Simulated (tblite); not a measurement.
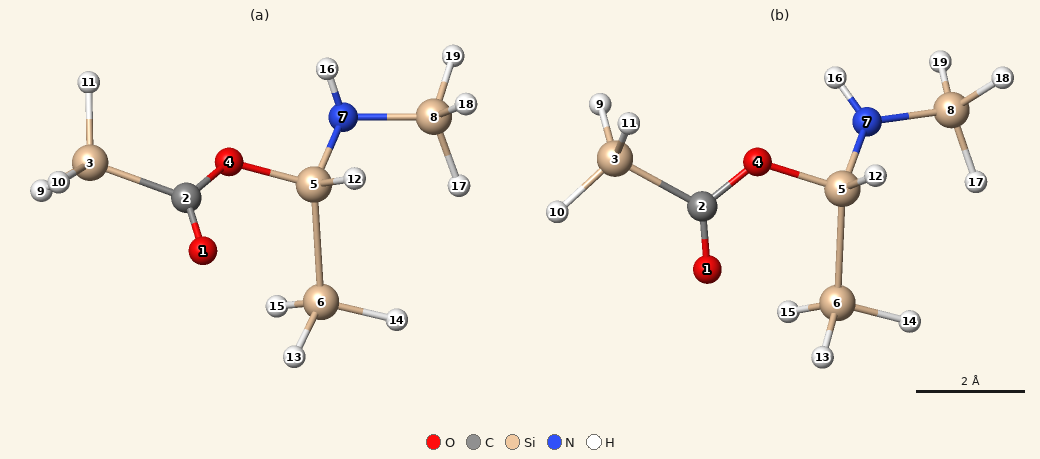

The structure of CH11NO2Si4 before (left) and after (right) a relaxation, at one scale.

Style: ball-and-stick. Shown at a tilt.

Level of theory: tblite 0.8.0, GFN2-xTB geometry optimisation, gas phase. 

What changed between the two?

The energy falls by 0.577 eV in 272 geometry steps. The atom that moves furthest after the best rigid fit is H9 (1.76 Å). By element the largest moves are H 1.76 Å, O 1.43 Å, Si 0.46 Å, C 0.44 Å, N 0.34 Å. Among the contacts that change: O1–Si6 3.627 → 2.663 Å, Si5–Si6 2.351 → 2.294 Å, N7–Si8 1.686 → 1.730 Å, C2–O4 1.357 → 1.314 Å. Bond angles that change, for instance: Si5–N7–Si8 111.9° → 126.3°, Si6–Si5–H12 111.2° → 120.7°, O4–Si5–H12 107.2° → 98.0°. Among other motions, groups turn about O4–Si5 by about 55°. Cost: 2.4 s on 1 thread of Arm Neoverse V2 (shared host).
